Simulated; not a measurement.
Nudged elastic band, with input and output: BSiNH7F

System: BSiNH7F.
Method: RKS PBE-D4/cc-pVDZ.

One setting was made poor on purpose. It belongs to a series of runs on one base structure; here: band between the two ends. Figures and captions count atoms from 1; the log counts them from 0 in places.

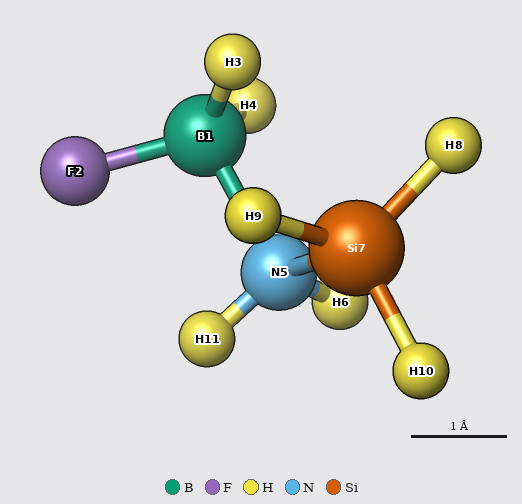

*The structure as given in the input (ball-and-stick view, seen at a tilt; atoms are numbered from 1 in the order of the input).*

### Input file
```yaml
crystal:
  periodic: [false, false, false]
  atoms:
    - { symbol: B, position_ang: [0.153526, -0.363903, 0.040715] }
    - { symbol: F, position_ang: [-0.301197, 0.879212, 0.547297] }
    - { symbol: H, position_ang: [1.393215, -0.456862, 0.016127] }
    - { symbol: H, position_ang: [-0.414825, -0.74107, -0.985283] }
    - { symbol: "N", position_ang: [-0.314778, -1.452062, 1.244792] }
    - { symbol: H, position_ang: [-0.972042, -2.1562, 0.880918] }
    - { symbol: Si, position_ang: [1.214572, -2.169117, 1.969658] }
    - { symbol: H, position_ang: [1.909201, -2.911924, 0.87062] }
    - { symbol: H, position_ang: [1.993413, -1.020036, 2.527664] }
    - { symbol: H, position_ang: [0.810742, -3.123329, 3.071188] }
    - { symbol: H, position_ang: [-0.838525, -0.875607, 1.923904] }
basis:
  gaussian: { orbitals: cc-pVDZ }
hamiltonian:
  xc: pbe
  dispersion: d4
neb:
  order_check: false
  images: 3
  f_tol: 0.05
  max_iterations: 60
  climbing: false
  final_atoms:
    - { symbol: B, position_ang: [0.24306325, -0.73913692, -0.39231223] }
    - { symbol: F, position_ang: [-0.53781951, 0.30887185, 2.46450491] }
    - { symbol: H, position_ang: [1.22374146, -0.02971913, -0.31688842] }
    - { symbol: H, position_ang: [-0.55081809, -0.66431389, -1.30919847] }
    - { symbol: "N", position_ang: [0.01214005, -1.68574035, 0.63962318] }
    - { symbol: H, position_ang: [-0.78935366, -2.31747997, 0.5199374] }
    - { symbol: Si, position_ang: [1.18459037, -2.1414322, 1.94553388] }
    - { symbol: H, position_ang: [1.87065585, -3.42266918, 1.5409492] }
    - { symbol: H, position_ang: [2.17061022, -1.02075124, 2.06029435] }
    - { symbol: H, position_ang: [0.42210196, -2.3796643, 3.2189351] }
    - { symbol: H, position_ang: [-0.6156099, -0.29886268, 1.7362211] }
  initial_path:
    images:
      - { positions_ang: [[0.153526, -0.363903, 0.040715], [-0.301197, 0.879212, 0.547297], [1.393215, -0.456862, 0.016127], [-0.414825, -0.74107, -0.985283], [-0.314778, -1.452062, 1.244792], [-0.972042, -2.1562, 0.880918], [1.214572, -2.169117, 1.969658], [1.909201, -2.911924, 0.87062], [1.993413, -1.020036, 2.527664], [0.810742, -3.123329, 3.071188], [-0.838525, -0.875607, 1.923904]] }
      - { positions_ang: [[0.03084609, -0.1919835, 0.02806581], [-0.24322716, 0.39941617, 1.11450356], [1.17804116, -0.16681531, -0.2502297], [-0.74739435, -0.43072499, -0.81261111], [-0.07599059, -1.61225428, 0.89782527], [-0.60116227, -2.36148883, 0.42520375], [1.15145605, -2.15084039, 2.02283604], [1.67514075, -3.23042548, 1.48989286], [2.14969027, -1.17382363, 2.31822008], [0.53611767, -2.46693399, 3.1533252], [-0.42021561, -1.00502376, 1.72056823]] }
      - { positions_ang: [[-0.09183382, -0.02006401, 0.01541662], [-0.18525731, -0.08037965, 1.68171013], [0.96286731, 0.12323139, -0.5165864], [-1.07996371, -0.12037999, -0.63993922], [0.16279682, -1.77244655, 0.55085854], [-0.23028254, -2.56677767, -0.03051049], [1.0883401, -2.13256378, 2.07601408], [1.4410805, -3.54892697, 2.10916573], [2.30596754, -1.32761126, 2.10877616], [0.26149333, -1.81053899, 3.2354624], [-0.00190622, -1.13444051, 1.51723247]] }
      - { positions_ang: [[0.07561472, -0.37960046, -0.18844781], [-0.36153841, 0.1142461, 2.07310752], [1.09330439, 0.04675613, -0.41673741], [-0.8153909, -0.39234694, -0.97456884], [0.08746843, -1.72909345, 0.59524086], [-0.5098181, -2.44212882, 0.24471345], [1.13646523, -2.13699799, 2.01077398], [1.65586818, -3.48579807, 1.82505746], [2.23828888, -1.17418125, 2.08453526], [0.34179765, -2.09510164, 3.22719875], [-0.30875806, -0.7166516, 1.62672678]] }
      - { positions_ang: [[0.24306325, -0.73913692, -0.39231223], [-0.53781951, 0.30887185, 2.46450491], [1.22374146, -0.02971913, -0.31688842], [-0.55081809, -0.66431389, -1.30919847], [0.01214005, -1.68574035, 0.63962318], [-0.78935366, -2.31747997, 0.5199374], [1.18459037, -2.1414322, 1.94553388], [1.87065585, -3.42266918, 1.5409492], [2.17061022, -1.02075124, 2.06029435], [0.42210196, -2.3796643, 3.2189351], [-0.6156099, -0.29886268, 1.7362211]] }
```

Hardware: 2 threads of Arm Neoverse V2, 24 GiB of memory available, shared host.

Launched with:
```bash
dft run input.yaml --threads 2 --pin off --max-ram 3072MiB --backend cpu --events-out ev --progress --plain --runs-dir out
```

### The program's output
```
Engine: dft, aarch64-unknown-linux-gnu
Functional definition: PBE
  parameter kappa = 0.804
  parameter beta = 0.06672455060314922
  exchange = pbe_x(kappa = kappa, mu = beta*pi^2/3)
  correlation = pbe_c(beta = beta)
1132 factors; their error is unknown
mean field evaluation 1: about -12860.4228 eV, gradient 5.4e1 eV
mean field evaluation 2: about -12847.4789 eV, gradient 9.3e1 eV
mean field evaluation 4: about -12866.5565 eV, gradient 3.0e0 eV
mean field evaluation 8: about -12866.5795 eV, gradient 1.1e-1 eV
mean field evaluation 16: about -12866.5394 eV, gradient 1.0e-4 eV
mean field -12866.53939953 eV, -472.8366016791 hartree, gradient 1.9e-5 eV, S^2 0.000000; 0 other end points of the search recorded, 0 dependent functions left out
the calculation of the forces begins
reference -12866.53943740 eV, -472.8366030708 hartree; 21, 21 occupied and 74, 74 virtual orbitals, 1132 factors
1132 factors; their error is unknown
mean field evaluation 32: about -12865.7406 eV, gradient 5.8e-5 eV
mean field -12865.74056788 eV, -472.8072451574 hartree, gradient 5.8e-5 eV, S^2 0.000000; 0 other end points of the search recorded, 0 dependent functions left out
the calculation of the forces begins
reference -12865.74060479 eV, -472.8072465137 hartree; 21, 21 occupied and 74, 74 virtual orbitals, 1132 factors
NEB end point (image 0): max|allowed force component| = 2.319e-2 eV/Å (the criterion of neb.relax_end_points is 1.000e-2)
NEB end point (image 4): max|allowed force component| = 1.266e-2 eV/Å (the criterion of neb.relax_end_points is 1.000e-2)
1132 factors; their error is unknown
mean field -12863.34509805 eV, -472.7192132648 hartree, gradient 2.7e-5 eV, S^2 0.000000; 0 other end points of the search recorded, 0 dependent functions left out
the calculation of the forces begins
reference -12863.34513655 eV, -472.7192146797 hartree; 21, 21 occupied and 74, 74 virtual orbitals, 1132 factors
1132 factors; their error is unknown
mean field evaluation 64: about -12861.8948 eV, gradient 5.6e-4 eV
mean field -12861.89476041 eV, -472.6659143397 hartree, gradient 2.5e-5 eV, S^2 0.000000; 0 other end points of the search recorded, 0 dependent functions left out
the calculation of the forces begins
reference -12861.89479897 eV, -472.6659157566 hartree; 21, 21 occupied and 74, 74 virtual orbitals, 1132 factors
1132 factors; their error is unknown
mean field -12864.40365289 eV, -472.7581144376 hartree, gradient 1.9e-5 eV, S^2 0.000000; 0 other end points of the search recorded, 0 dependent functions left out
the calculation of the forces begins
reference -12864.40368993 eV, -472.7581157987 hartree; 21, 21 occupied and 74, 74 virtual orbitals, 1132 factors
NEB iter   1: max|band force component| = 7.737e0 eV/Å  barrier→ = 4.6443 eV  barrier← = 3.8406 eV  Δτ_max = 0.1994 Å  (130 SCF iters)
these checks for a lower state are left out or cut short: starts, cluster_reference, orbital_swaps, neighbouring_geometries, increment
1132 factors; their error is unknown
mean field -12865.72191208 eV, -472.8065595695 hartree, gradient 1.2e-5 eV, S^2 0.000000; 0 other end points of the search recorded, 0 dependent functions left out
the calculation of the forces begins
reference -12865.72194982 eV, -472.8065609562 hartree; 21, 21 occupied and 74, 74 virtual orbitals, 1132 factors
these checks for a lower state are left out or cut short: starts, cluster_reference, orbital_swaps, neighbouring_geometries, increment
1132 factors; their error is unknown
mean field evaluation 96: about -12863.7752 eV, gradient 6.8e-5 eV
mean field -12863.77515779 eV, -472.7350176688 hartree, gradient 1.0e-5 eV, S^2 0.000000; 0 other end points of the search recorded, 0 dependent functions left out
the calculation of the forces begins
reference -12863.77519551 eV, -472.7350190551 hartree; 21, 21 occupied and 74, 74 virtual orbitals, 1132 factors
these checks for a lower state are left out or cut short: starts, cluster_reference, orbital_swaps, neighbouring_geometries, increment
1132 factors; their error is unknown
mean field -12865.26401034 eV, -472.7897319909 hartree, gradient 2.2e-5 eV, S^2 0.000000; 0 other end points of the search recorded, 0 dependent functions left out
the calculation of the forces begins
reference -12865.26404781 eV, -472.7897333678 hartree; 21, 21 occupied and 74, 74 virtual orbitals, 1132 factors
NEB iter   2: max|band force component| = 3.978e0 eV/Å  barrier→ = 2.7633 eV  barrier← = 1.9597 eV  Δτ_max = 0.1894 Å  (97 SCF iters)
[... from here on the SCF iterations and repeated set-up lines of each step are left out, up to the last step ...]
NEB iter   3: max|band force component| = 2.684e0 eV/Å  barrier→ = 1.9184 eV  barrier← = 1.1148 eV  Δτ_max = 0.1980 Å  (90 SCF iters)
NEB iter   4: max|band force component| = 2.418e0 eV/Å  barrier→ = 1.3465 eV  barrier← = 0.5429 eV  Δτ_max = 0.1986 Å  (92 SCF iters)
NEB iter   5: max|band force component| = 2.179e0 eV/Å  barrier→ = 0.9863 eV  barrier← = 0.1826 eV  Δτ_max = 0.1972 Å  (91 SCF iters)
NEB iter   6: max|band force component| = 5.627e-1 eV/Å  barrier→ = 0.9096 eV  barrier← = 0.1059 eV  Δτ_max = 0.1999 Å  (84 SCF iters)
NEB iter   7: max|band force component| = 6.239e-1 eV/Å  barrier→ = 0.8702 eV  barrier← = 0.0665 eV  Δτ_max = 0.0996 Å  (83 SCF iters)
NEB iter   8: max|band force component| = 5.461e-1 eV/Å  barrier→ = 0.8524 eV  barrier← = 0.0487 eV  Δτ_max = 0.1971 Å  (87 SCF iters)
NEB iter   9: max|band force component| = 2.927e-1 eV/Å  barrier→ = 0.8518 eV  barrier← = 0.0481 eV  Δτ_max = 0.0358 Å  (85 SCF iters)
NEB iter  10: max|band force component| = 6.426e-2 eV/Å  barrier→ = 0.8474 eV  barrier← = 0.0438 eV  Δτ_max = 0.0464 Å  (88 SCF iters)
NEB iter  11: max|band force component| = 9.468e-2 eV/Å  barrier→ = 0.8463 eV  barrier← = 0.0426 eV  Δτ_max = 0.0086 Å  (86 SCF iters)
these checks for a lower state are left out or cut short: starts, cluster_reference, orbital_swaps, neighbouring_geometries, increment
1132 factors; their error is unknown
mean field -12866.49313575 eV, -472.8349015164 hartree, gradient 2.4e-5 eV, S^2 0.000000; 0 other end points of the search recorded, 0 dependent functions left out
the calculation of the forces begins
reference -12866.49317430 eV, -472.8349029331 hartree; 21, 21 occupied and 74, 74 virtual orbitals, 1132 factors
these checks for a lower state are left out or cut short: starts, cluster_reference, orbital_swaps, neighbouring_geometries, increment
1132 factors; their error is unknown
mean field -12866.06018645 eV, -472.8189909231 hartree, gradient 1.2e-5 eV, S^2 0.000000; 0 other end points of the search recorded, 0 dependent functions left out
the calculation of the forces begins
reference -12866.06022446 eV, -472.8189923201 hartree; 21, 21 occupied and 74, 74 virtual orbitals, 1132 factors
these checks for a lower state are left out or cut short: starts, cluster_reference, orbital_swaps, neighbouring_geometries, increment
1132 factors; their error is unknown
mean field -12865.70230058 eV, -472.8058388601 hartree, gradient 2.7e-5 eV, S^2 0.000000; 0 other end points of the search recorded, 0 dependent functions left out
the calculation of the forces begins
reference -12865.70233736 eV, -472.8058402118 hartree; 21, 21 occupied and 74, 74 virtual orbitals, 1132 factors
1132 factors; their error is unknown
mean field evaluation 320: about -12860.3574 eV, gradient 5.4e1 eV
mean field -12866.49313575 eV, -472.8349015164 hartree, gradient 2.4e-5 eV, S^2 0.000000; 1 other end points of the search recorded, 0 dependent functions left out
the calculation of the forces begins
reference -12866.49317430 eV, -472.8349029331 hartree; 21, 21 occupied and 74, 74 virtual orbitals, 1132 factors
1132 factors; their error is unknown
mean field evaluation 352: about -12866.0602 eV, gradient 1.1e-5 eV
mean field -12866.06018645 eV, -472.8189909231 hartree, gradient 1.8e-5 eV, S^2 0.000000; 1 other end points of the search recorded, 0 dependent functions left out
the calculation of the forces begins
reference -12866.06022446 eV, -472.8189923201 hartree; 21, 21 occupied and 74, 74 virtual orbitals, 1132 factors
1132 factors; their error is unknown
mean field -12865.70230058 eV, -472.8058388601 hartree, gradient 2.7e-5 eV, S^2 0.000000; 1 other end points of the search recorded, 0 dependent functions left out
the calculation of the forces begins
reference -12865.70233736 eV, -472.8058402118 hartree; 21, 21 occupied and 74, 74 virtual orbitals, 1132 factors
NEB iter  12: max|band force component| = 4.540e-2 eV/Å  barrier→ = 0.8461 eV  barrier← = 0.0424 eV  Δτ_max = 0.0000 Å  (154 SCF iters)
```

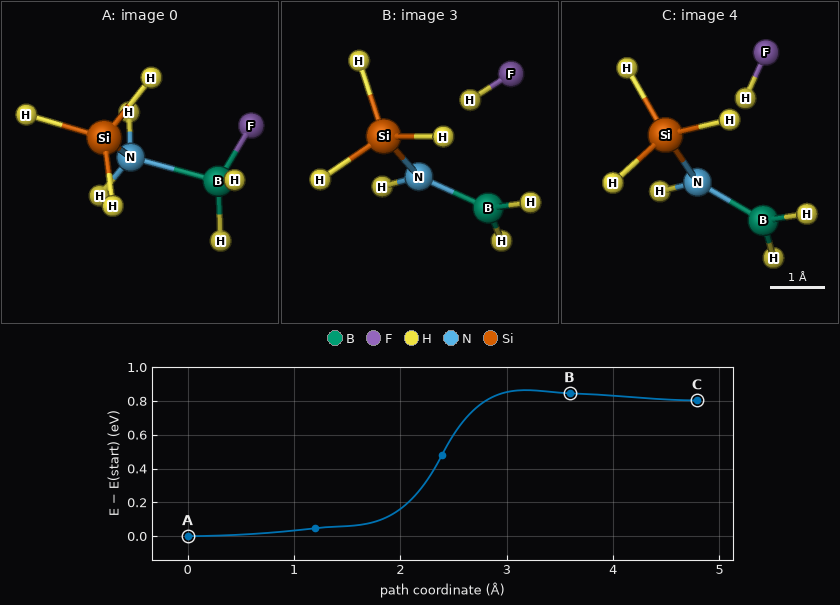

*Images of the last band (counted from 0; ball-and-stick, seen at a tilt) above the energy along the path; the line is a cubic interpolation that uses the forces.*

The highest image is number 3, 0.846 eV above the start and 0.042 eV above the end; the end lies 0.804 eV above the start. The path is 4.79 Å long. The band converged in 12 iterations.

```
Total energy: -12865.88340514 eV, -472.8124943300 hartree
Atom 0 at     0.273972    -0.628403    -0.192148 Å, force    -0.004904    -0.014452     0.000524 eV/Å
Atom 1 at    -1.090449     0.563394     1.821978 Å, force     0.006784     0.013157     0.021683 eV/Å
Atom 2 at     1.257980     0.068553    -0.075114 Å, force     0.003234    -0.000849    -0.007092 eV/Å
Atom 3 at    -0.548019    -0.468301    -1.069037 Å, force     0.002551    -0.005963    -0.007956 eV/Å
Atom 4 at     0.102167    -1.714912     0.716352 Å, force     0.002090     0.011296    -0.006179 eV/Å
Atom 5 at    -0.687342    -2.347953     0.537575 Å, force    -0.007132     0.000448    -0.002165 eV/Å
Atom 6 at     1.298367    -2.271957     1.942333 Å, force    -0.001541     0.004048     0.002707 eV/Å
Atom 7 at     1.743631    -3.670074     1.595138 Å, force     0.005103     0.005536    -0.001519 eV/Å
Atom 8 at     2.442847    -1.303977     1.896271 Å, force    -0.006982     0.008543     0.004819 eV/Å
Atom 9 at     0.661243    -2.290719     3.308527 Å, force    -0.009487    -0.004753    -0.002805 eV/Å
Atom 10 at    -0.821095    -0.326549     1.625725 Å, force     0.010284    -0.017011    -0.002016 eV/Å
Dipole moment:     0.113317    -0.661930     0.035971 e Å
this run last wrote the band of iteration 12 to [file]
```

### The last band as extended XYZ (Å, eV, eV/Å)
```
11
Properties=species:S:1:pos:R:3:forces:R:3 image=0 energy=-12866.72942
B     0.1535   -0.3639    0.0407   -0.0001   0.0048   0.0167
F    -0.3012    0.8792    0.5473    0.0033   0.0064  -0.0149
H     1.3932   -0.4569    0.0161   -0.0035   0.0094  -0.0082
H    -0.4148   -0.7411   -0.9853    0.0055  -0.0011   0.0049
N    -0.3148   -1.4521    1.2448    0.0232  -0.0162  -0.0118
H    -0.9720   -2.1562    0.8809   -0.0192  -0.0021   0.0124
Si    1.2146   -2.1691    1.9697    0.0069   0.0049   0.0007
H     1.9092   -2.9119    0.8706   -0.0018  -0.0034   0.0011
H     1.9934   -1.0200    2.5277    0.0057  -0.0009   0.0053
H     0.8107   -3.1233    3.0712   -0.0021  -0.0025  -0.0064
H    -0.8385   -0.8756    1.9239   -0.0180   0.0006   0.0001
11
Properties=species:S:1:pos:R:3:forces:R:3 image=1 energy=-12866.68197
B     0.1244   -0.2571    0.0746   -0.0066   0.0118   0.0106
F    -0.2409    0.8366    0.9038    0.0474   0.0201  -0.0232
H     1.3407   -0.3303   -0.1400    0.0165  -0.0441  -0.0184
H    -0.6023   -0.4077   -0.9099   -0.0078  -0.0037   0.0017
N    -0.2372   -1.5685    1.0810   -0.0179  -0.0006   0.0145
H    -0.6748   -2.3262    0.5359    0.0037   0.0002   0.0019
Si    1.2169   -2.1650    2.0425   -0.0114   0.0098  -0.0004
H     1.8179   -3.2721    1.2258    0.0125   0.0346  -0.0268
H     2.1507   -1.0153    2.2407   -0.0197   0.0268   0.0244
H     0.7143   -2.6999    3.3598    0.0072  -0.0322  -0.0017
H    -0.9764   -1.1855    1.6933   -0.0241  -0.0226   0.0174
11
Properties=species:S:1:pos:R:3:forces:R:3 image=2 energy=-12866.24591
B     0.0699   -0.2428    0.0673   -0.3553   0.5636   0.3843
F    -0.7825    0.5463    1.0923    0.5885   0.0411  -1.0351
H     1.2351    0.1363    0.0407   -0.0823   0.0421   0.0929
H    -0.4926   -0.4121   -1.0113   -0.0616   0.0908   0.1529
N    -0.0688   -1.6219    0.9434   -0.2679   0.1564   0.3404
H    -0.6281   -2.3505    0.4790   -0.0156   0.0317   0.0263
Si    1.2698   -2.2495    2.0245    0.0024   0.0222   0.1016
H     1.7237   -3.6100    1.5697   -0.0712   0.0349  -0.1109
H     2.3903   -1.2570    1.9954   -0.0155   0.0183   0.0002
H     0.6381   -2.3490    3.3833    0.1015  -0.0634   0.1121
H    -0.7215   -0.9808    1.5235    0.1769  -0.9378  -0.0646
11
Properties=species:S:1:pos:R:3:forces:R:3 image=3 energy=-12865.88337
B     0.2740   -0.6284   -0.1921   -0.0049  -0.0145   0.0005
F    -1.0904    0.5634    1.8220    0.0068   0.0132   0.0217
H     1.2580    0.0686   -0.0751    0.0032  -0.0008  -0.0071
H    -0.5480   -0.4683   -1.0690    0.0026  -0.0060  -0.0080
N     0.1022   -1.7149    0.7164    0.0021   0.0113  -0.0062
H    -0.6873   -2.3480    0.5376   -0.0071   0.0004  -0.0022
Si    1.2984   -2.2720    1.9423   -0.0015   0.0040   0.0027
H     1.7436   -3.6701    1.5951    0.0051   0.0055  -0.0015
H     2.4428   -1.3040    1.8963   -0.0070   0.0085   0.0048
H     0.6612   -2.2907    3.3085   -0.0095  -0.0048  -0.0028
H    -0.8211   -0.3265    1.6257    0.0103  -0.0170  -0.0020
11
Properties=species:S:1:pos:R:3:forces:R:3 image=4 energy=-12865.92574
B     0.2431   -0.7391   -0.3923   -0.0093  -0.0097  -0.0016
F    -0.5378    0.3089    2.4645   -0.0024   0.0080   0.0072
H     1.2237   -0.0297   -0.3169    0.0035   0.0015  -0.0031
H    -0.5508   -0.6643   -1.3092    0.0022   0.0039   0.0024
N     0.0121   -1.6857    0.6396    0.0115   0.0080   0.0012
H    -0.7894   -2.3175    0.5199   -0.0127  -0.0088  -0.0065
Si    1.1846   -2.1414    1.9455    0.0008   0.0085   0.0037
H     1.8707   -3.4227    1.5409    0.0024  -0.0032  -0.0013
H     2.1706   -1.0208    2.0603    0.0032  -0.0019   0.0034
H     0.4221   -2.3797    3.2189    0.0003  -0.0034  -0.0004
H    -0.6156   -0.2989    1.7362    0.0004  -0.0029  -0.0050
```

### Summary

| quantity | value |
| --- | --- |
| outcome | converged |
| highest image above the start | 0.846 eV |
| highest image above the end | 0.042 eV |
| wall time | 56 s (CPU time 1.8 min) |
| peak memory | 0.13 GiB |

### Remarks

A deliberately poor setting: few images. Whether the highest image is a saddle point, and of what order, was not checked.
